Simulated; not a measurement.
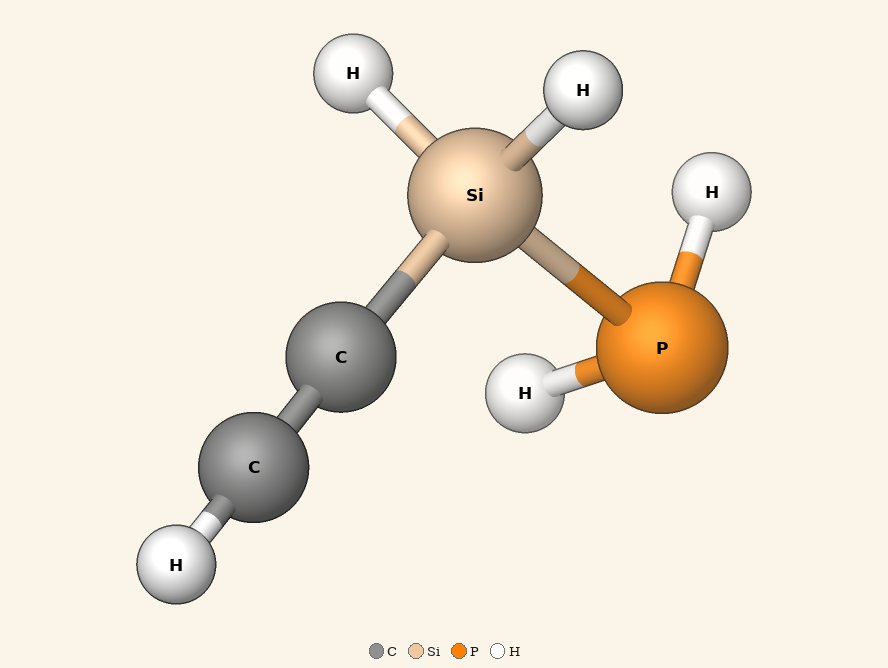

Rendered structure (ball-and-stick style). Every bond is drawn as one stick, whatever its order.

**Give the formula.**

C₂H₅PSi, 9 atoms: 2 carbon, 5 hydrogen, 1 phosphorus and 1 silicon.

**Name functional groups in it.**

Among them: alkyne, Si–H bond.

**How many sets of symmetry-equivalent atoms are there?**

9: 1 C, 1 C, 1 Si, 1 P, 1 H, 1 H, 1 H, 1 H, 1 H.

**How many bonds of each kind are drawn?**

2 Si–H, 2 P–H, 1 C–C, 1 C–Si, 1 P–Si, 1 C–H.

**Give a SMILES string for it.**

C#C[SiH2]P

The parts below concern this one geometry. Atoms keep their numbers from picture to picture. The geometry was computed by an optimisation with PBE0-D4/def2-TZVP.

**Shape**

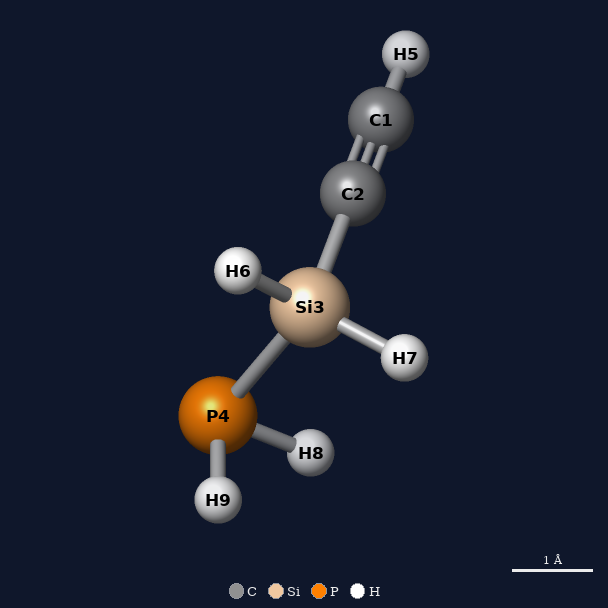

Atoms carry their numbers in the input.

**What is the geometry at Si3?**

Si3 has 4 neighbours (C2 at 1.82, P4 at 2.25, H6 at 1.48, H7 at 1.48 Å); the arrangement is tetrahedral.

**Describe the coordination of atom 2.**

C2 has 2 neighbours (C1 at 1.21, Si3 at 1.82 Å); the arrangement is linear.

**What is the geometry at P4?**

P4 has 3 neighbours (Si3 at 2.25, H8 at 1.42, H9 at 1.42 Å); the arrangement is trigonal pyramidal.

**What is the geometry at C1?**

C1 has 2 neighbours (C2 at 1.21, H5 at 1.07 Å); the arrangement is linear.

**Thermal motion**

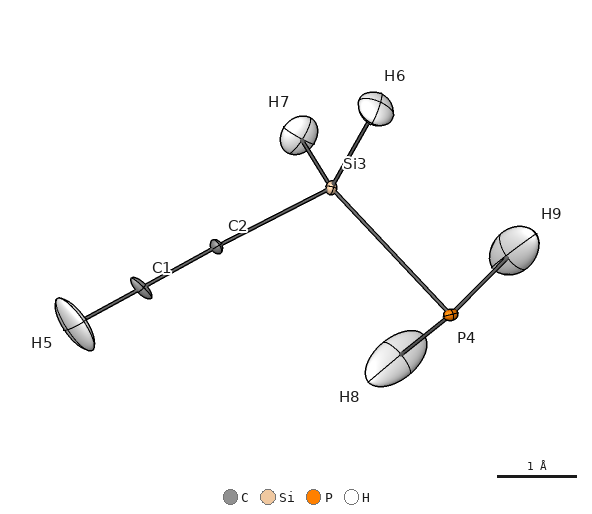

Displacement ellipsoids at the 50 % level, from the internal vibrations of the free molecule (harmonic, no overall translation or rotation; no half-axis is drawn under 0.075 Å). Vibrations computed with RKS PBE0-D4/def2-TZVP. Temperature: 200 K.

Give the displacement parameters, one line for each set of equivalent atoms.

| atom | U_eq (Å²) | rms amplitudes (Å) |
| --- | --- | --- |
| C1 | 0.0060 | 0.032, 0.049, 0.120 |
| C2 | 0.0040 | 0.049, 0.065, 0.073 |
| Si3 | 0.0016 | 0.021, 0.026, 0.061 |
| P4 | 0.0017 | 0.008, 0.024, 0.068 |
| H5 | 0.0360 | 0.079, 0.185, 0.260 |
| H6 | 0.0213 | 0.092, 0.159, 0.173 |
| H7 | 0.0212 | 0.091, 0.157, 0.175 |
| H8 | 0.0620 | 0.083, 0.171, 0.387 |
| H9 | 0.0609 | 0.098, 0.179, 0.376 |

**Charges**

The questions are on Mulliken charges. Level of theory: RKS r2SCAN-D4/def2-TZVPP.

**Which atom carries the highest charge (most positive or least negative)?**

Si3 (0.40 e).

**And the lowest?**

C2 (−0.33 e).

Give the Mulliken charges atom by atom.

| atom | value (e) |
| --- | --- |
| C1 | −0.11 |
| C2 | −0.33 |
| Si3 | 0.40 |
| P4 | −0.11 |
| H5 | 0.22 |
| H6 | −0.06 |
| H7 | −0.06 |
| H8 | 0.03 |
| H9 | 0.02 |

**Levels of theory compared**

Program: an electronic-structure code.

Tabulate HOMO energy (eV) at these levels: B3LYP-D4/def2-TZVPP; B97M-V/def2-TZVPP; BHLYP-D4/def2-TZVPP; BLYP-D4/def2-TZVPP; PBE-D4/def2-TZVPP; PBE0-D4/def2-QZVPP; PBE0-D4/def2-SVP; r2SCAN0-D4/def2-TZVPP; ωB97M-V/def2-QZVPP; ωB97X-V/def2-TZVPP.

| level | HOMO energy (eV) |
| --- | --- |
| B3LYP-D4/def2-TZVPP | −7.40 |
| B97M-V/def2-TZVPP | −6.86 |
| BHLYP-D4/def2-TZVPP | −8.58 |
| BLYP-D4/def2-TZVPP | −6.36 |
| PBE-D4/def2-TZVPP | −6.53 |
| PBE0-D4/def2-QZVPP | −7.63 |
| PBE0-D4/def2-SVP | −7.57 |
| r2SCAN0-D4/def2-TZVPP | −7.77 |
| ωB97M-V/def2-QZVPP | −9.71 |
| ωB97X-V/def2-TZVPP | −9.87 |

Mulliken values depend strongly on the basis set and can even reverse the polarity of a bond.

Time and hardware: 13 timed runs behind this (inputs of 9 atoms) needed 1.5 s to 2.7 min of wall time each (median 7.5 s), on 2 threads of Arm Neoverse V1. Among them: PBE0-D4/def2-SVP single point, 1.5 s; PBE-D4/def2-TZVPP single point, 3.5 s; r2SCAN-D4/def2-TZVPP single point, 7 s; wB97X-V/def2-TZVPP single point, 10 s; wB97M-V/def2-QZVPP single point, 26 s; PBE0-D4/def2-TZVP vibrational analysis, 2.7 min. Launch command: `dft run in.yaml --threads 2 --pin off --events-out ev --progress --plain --max-ram 4352MiB`. The times give a sense of scale, and aren't a controlled comparison. The hosts were shared with other jobs. The program was a development build.
